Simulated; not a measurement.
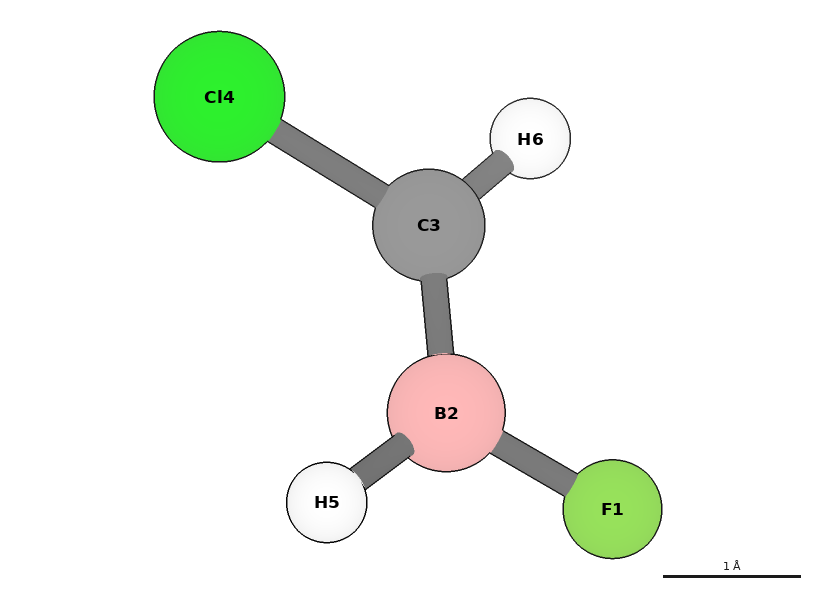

The view is orthographic, and the bar gives the scale. The species has charge −1 and is a spin singlet. The computed structure is the end point of a PBE-D4/def2-SVPD optimisation. No frequency run is at hand to confirm it as a minimum.

Reconstruct the coordinates (Å) as seen: x to the right, y up, z towards the viewer, origin at the mean of the atomic positions.

```xyz
6
CH2BClF
F    1.36  -1.43   0.04
B    0.14  -0.72   0.22
C    0.01   0.65  -0.24
Cl  -1.53   1.60  -0.04
H   -0.74  -1.38   0.77
H    0.76   1.29  -0.75
```

Timing: a run of the calculation behind this (6 atoms in its input) needed 21 s of wall time on 2 threads of Intel Xeon Platinum 8259CL. The host was shared with other jobs. The program was a development build.
